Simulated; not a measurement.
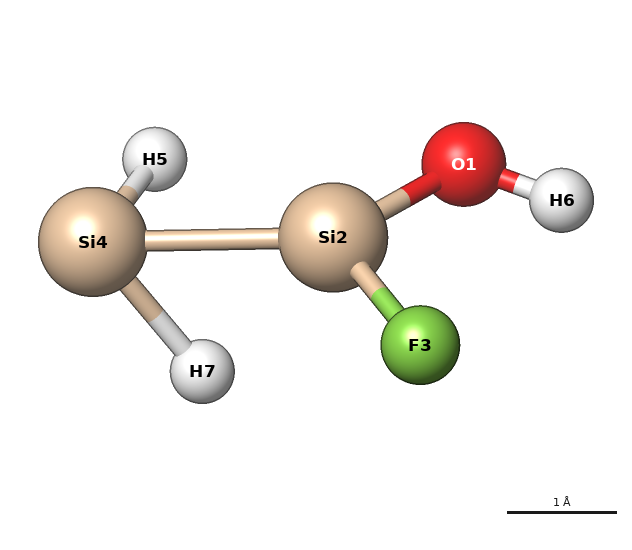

Orthographic view with a scale bar. The computed structure is the end point of a PBE-D4/def2-SVP optimisation. No frequency run is at hand to confirm it as a minimum.

Write Cartesian coordinates in Å in the frame of the picture: x to the right, y up, z towards the viewer, origin at the mean of the atomic positions.

```xyz
7
FH3OSi2
O    1.34   0.75  -0.44
Si   0.14   0.08   0.48
F    0.94  -0.92   1.52
Si  -2.08   0.04   0.14
H   -1.51   0.80  -1.09
H    2.24   0.42  -0.26
H   -1.07  -1.16  -0.35
```

The run behind this (7 atoms in its input) took 35 s on 2 threads of Arm Neoverse V2. The host was shared, and the program was a development build.
